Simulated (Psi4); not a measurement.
# CH3AlN− ([Al(CN)H3]-): MN15/cc-pV(Q+d)Z (density fitting, sweep point 6)

What is the vertical ionisation energy of CH3AlN− ([Al(CN)H3]-) at MN15/cc-pV(Q+d)Z (density fitting, sweep point 6)? The job is set up through a Python script.

The calculation is run with Psi4 1.11.

## (1) The system as given

CH3AlN−: 6 atoms, total charge -1, spin state singlet. As SMILES, `[H][Al-]([H])([H])[C]#N`. The shape comes from GFN2-xTB, which is rough for such elements, and wasn't checked as a minimum.

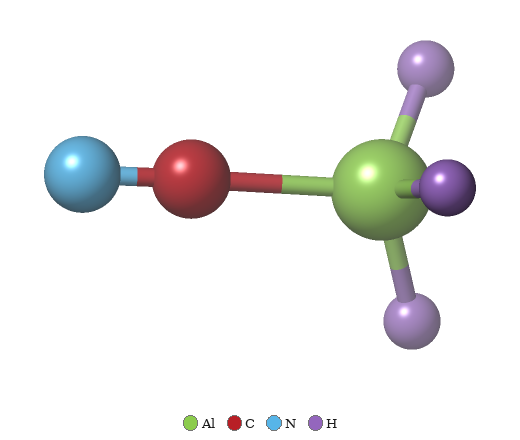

Viewed from a chosen angle; aluminium green, carbon red, nitrogen blue, hydrogen purple.

## (2) The energy at MN15/cc-pV(Q+d)Z (density fitting, sweep point 6)

File job.py:

```python
import psi4

psi4.set_memory(1600000000)
psi4.set_num_threads(1)
psi4.core.set_output_file('ch3aln.out', False)

mol = psi4.geometry("""
-1 1
Al    -0.006940     0.007910    -0.620420
C      0.003570    -0.008410     1.405440
N      0.029370    -0.033690     2.563760
H      1.527250     0.022600    -1.121070
H     -0.786890     1.336660    -1.107190
H     -0.766370    -1.325080    -1.120530
symmetry c1
""")

psi4.set_options(dict(basis='cc-pV(Q+d)Z', puream=True, scf_type='df', dft_radial_points=99, dft_spherical_points=590))

energy_value = psi4.energy("MN15")
print(f'MN15 energy: {energy_value:.10f} Eh')
```

Launch:

```console
$ python job.py
```

ch3aln.out:

```text
[...]
  Running in c1 symmetry.
[...]
  Nuclear repulsion =   74.064801638187475
[...]
  Multiplicity = 1
[...]
  Nalpha       = 15
  Nbeta        = 15
[...]
    Number of basis functions: 264
[...]
   @DF-RKS iter   1:  -336.82137873650407   -9.13882e-01   2.23529e-03 DIIS/ADIIS
[...]
   @DF-RKS iter   8:  -337.00065219689753   -4.64815e-08   1.64837e-07 DIIS
[...]
    Orbital Energies [Eh]
    ---------------------
    Doubly Occupied:
       1A    -55.060633     2A    -13.915138     3A     -9.874667
       4A     -3.856599     5A     -2.542775     6A     -2.540825
       7A     -2.540815     8A     -0.756363     9A     -0.343888
      10A     -0.251944    11A     -0.210736    12A     -0.210712
      13A     -0.196422    14A     -0.141214    15A     -0.141105
[...]
  @DF-RKS Final Energy:  -337.00065219689753
   => Energetics <=
    Nuclear Repulsion Energy =             74.0648016381874754
    One-Electron Energy =                -617.1961096964057560
    Two-Electron Energy =                 224.4846718898594418
    DFT Exchange-Correlation Energy =     -18.3540160285386378
    Empirical Dispersion Energy =           0.0000000000000000
    VV10 Nonlocal Energy =                  0.0000000000000000
    Total Energy =                       -337.0006521968975335
[...]
 Multipole Moments:
 ------------------------------------------------------------------------------------
     Multipole            Electronic (a.u.)      Nuclear  (a.u.)        Total (a.u.)
 ------------------------------------------------------------------------------------
 L = 1.  Multiply by 2.5417464519 to convert [e a0] to [Debye]
 Dipole X            :          0.0222445           -0.0261192           -0.0038746
 Dipole Y            :         -0.0348790            0.0357196            0.0008406
 Dipole Z            :          4.0415575           -3.6686402            0.3729173
 Magnitude           :                                                    0.3729383
[...]
```

Standard output:

```text
MN15 energy: -337.0006521969 Eh
```

It took 77 s on 1 thread of AMD EPYC 9R14 (Zen 4), shared host; peak memory 1.3 GiB.

## (3) Doublet neutral CH3AlN

File ch3aln.py:

```python
import psi4

psi4.set_memory(1600000000)
psi4.set_num_threads(1)
psi4.set_output_file('output.dat', False)

molecule = psi4.geometry("""
0 2
Al    -0.006940     0.007910    -0.620420
C      0.003570    -0.008410     1.405440
N      0.029370    -0.033690     2.563760
H      1.527250     0.022600    -1.121070
H     -0.786890     1.336660    -1.107190
H     -0.766370    -1.325080    -1.120530
symmetry c1
""")

options = {'reference': 'uks', 'puream': True, 'scf_type': 'df', 'dft_radial_points': 99, 'dft_spherical_points': 590, 'maxiter': 150}
psi4.set_options(options)

energy_value = psi4.energy('mn15/cc-pV(Q+d)Z')
print('E =', round(energy_value, 9))
for k, v in sorted(psi4.core.scalar_variables().items()):
    print(f'{k:45s} {v:18.10f}')
```

Launch:

```console
$ python ch3aln.py
```

output.dat:

```text
[...]
  Running in c1 symmetry.
[...]
  Nuclear repulsion =   74.064801638187475
[...]
  Multiplicity = 2
[...]
  Nalpha       = 15
  Nbeta        = 14
[...]
    Number of basis functions: 264
[...]
   @DF-UKS iter   1:  -336.63864320279055   -7.31147e-01   2.16240e-03 ADIIS/DIIS
[...]
   @DF-UKS iter  15:  -336.79661830320032   -6.03665e-07   4.59733e-07 DIIS
[...]
   @S^2 Observed:                7.602352869E-01
[...]
    Orbital Energies [Eh]
    ---------------------
    Alpha Occupied:
       1A    -55.313636     2A    -14.110260     3A    -10.063674
       4A     -4.108116     5A     -2.796335     6A     -2.792326
       7A     -2.790863     8A     -0.947390     9A     -0.563679
      10A     -0.481025    11A     -0.428217    12A     -0.400593
      13A     -0.398778    14A     -0.389538    15A     -0.371710
    Alpha Virtual:
      16A      0.002153    17A      0.008470    18A      0.017501
      19A      0.061723    20A      0.064369    21A      0.066929
      22A      0.098629    23A      0.106199    24A      0.113975
      25A      0.135620    26A      0.173806    27A      0.184299
[...]
  @DF-UKS Final Energy:  -336.79661830320032
   => Energetics <=
    Nuclear Repulsion Energy =             74.0648016381874754
    One-Electron Energy =                -610.7047588115110557
    Two-Electron Energy =                 218.0246956716570992
    DFT Exchange-Correlation Energy =     -18.1813568015337665
    Empirical Dispersion Energy =           0.0000000000000000
    VV10 Nonlocal Energy =                  0.0000000000000000
    Total Energy =                       -336.7966183032002618
[...]
 Multipole Moments:
 ------------------------------------------------------------------------------------
     Multipole            Electronic (a.u.)      Nuclear  (a.u.)        Total (a.u.)
 ------------------------------------------------------------------------------------
 L = 1.  Multiply by 2.5417464519 to convert [e a0] to [Debye]
 Dipole X            :         -0.2216365           -0.0261192           -0.2477556
 Dipole Y            :          0.3828411            0.0357196            0.4185607
 Dipole Z            :          2.0821677           -3.6686402           -1.5864725
 Magnitude           :                                                    1.6593586
[...]
```

Standard output:

```text
E = -336.796618303
CURRENT ENERGY                                   -336.7966183032
CURRENT REFERENCE ENERGY                         -336.7966183032
DD SOLVATION ENERGY                                 0.0000000000
DFT FUNCTIONAL TOTAL ENERGY                      -336.7966183032
DFT TOTAL ENERGY                                 -336.7966183032
DFT VV10 ENERGY                                     0.0000000000
DFT XC ENERGY                                     -18.1813568015
GRID ELECTRONS ALPHA                               15.0000000223
GRID ELECTRONS BETA                                14.0000000178
GRID ELECTRONS TOTAL                               29.0000000401
NUCLEAR REPULSION ENERGY                           74.0648016382
ONE-ELECTRON ENERGY                              -610.7047588115
PCM POLARIZATION ENERGY                             0.0000000000
PE ENERGY                                           0.0000000000
SCF ITERATION ENERGY                             -336.7966183032
SCF ITERATIONS                                     15.0000000000
SCF TOTAL ENERGY                                 -336.7966183032
TWO-ELECTRON ENERGY                               218.0246956717
XC GRID RADIAL POINTS                              99.0000000000
XC GRID SPHERICAL POINTS                          590.0000000000
XC GRID TOTAL POINTS                           337863.0000000000
```

Wall time 3.4 min (1 thread of AMD EPYC 9R14 (Zen 4), shared host); peak memory 1.3 GiB.

## (4) Outcome

Level: MN15/cc-pV(Q+d)Z (density fitting, sweep point 6).

| quantity | value |
| --- | --- |
| singlet CH3AlN−: total energy | -337.00065 Eh |
| singlet CH3AlN−: HOMO energy | -3.84 eV |
| singlet CH3AlN−: LUMO energy | 5.39 eV |
| singlet CH3AlN−: HOMO–LUMO gap (to an unbound level, set by the basis) | 9.23 eV |
| doublet neutral CH3AlN: total energy | -336.79662 Eh |
| doublet neutral CH3AlN: dipole moment | 4.22 D |
| doublet neutral CH3AlN: HOMO energy (highest over α and β) | -9.47 eV |
| doublet neutral CH3AlN: LUMO energy (lowest over α and β) | -7.23 eV |
| doublet neutral CH3AlN: ⟨S²⟩ | 0.760 |
| vertical detachment energy (to the doublet neutral) | 5.552 eV |

In words: Removing an electron at fixed nuclei costs 5.55 eV (128 kcal/mol). The negative HOMO energy of the first species, 3.84 eV, lies 1.71 eV below that difference.
